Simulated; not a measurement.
```yaml
atoms:
  - { symbol: N, position_ang: [-0.4310, 1.1484, 0.1846] }
  - { symbol: C, position_ang: [0.0541, -0.0612, -0.2896] }
  - { symbol: F, position_ang: [0.1221, -0.1327, -1.6583] }
  - { symbol: B, position_ang: [0.3376, -1.3072, 0.5151] }
  - { symbol: O, position_ang: [1.3469, -0.4730, 0.2553] }
  - { symbol: H, position_ang: [-1.4395, 1.1701, 0.2114] }
  - { symbol: H, position_ang: [-0.0753, 1.9416, -0.3362] }
  - { symbol: H, position_ang: [0.1772, -2.3431, 1.0619] }
```

Geometry: PBE0-D4/def2-TZVP.

Method: RKS PBE0-D4/def2-TZVPP.

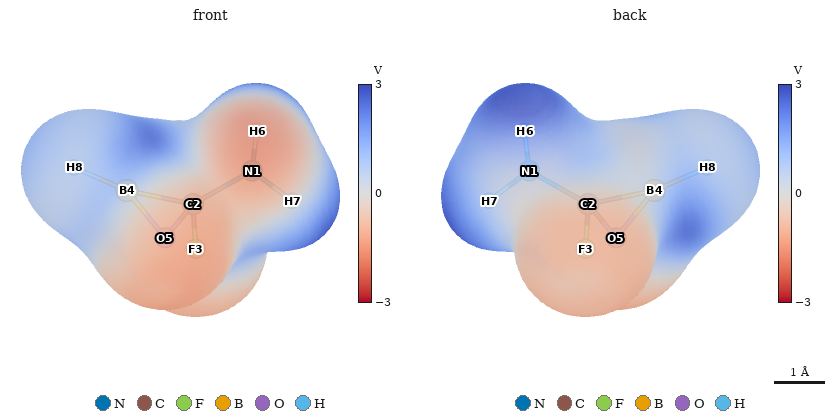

CH3BFNO (SMILES NC1(F)BO1). The electrostatic potential painted on the density surface at 0.004 e/bohr³, seen from the front and from behind; the colour scale runs from red (negative) to blue (positive).

Where is the surface potential most negative and most positive?

The most negative region (about −1.4 V) lies over N1, the most positive (about +2.7 V) over H6 and H7. N1 is a likely acceptor of a hydrogen bond.

A run of the PBE0-D4/def2-TZVPP single point behind this (8 atoms in its input) took 2.3 s of wall time on 2 threads of AMD EPYC 7B13. Command: `dft run in.yaml --threads 2 --pin off --events-out ev --progress --plain --max-ram 4352MiB`. The host was shared with other jobs. The program was a development build.
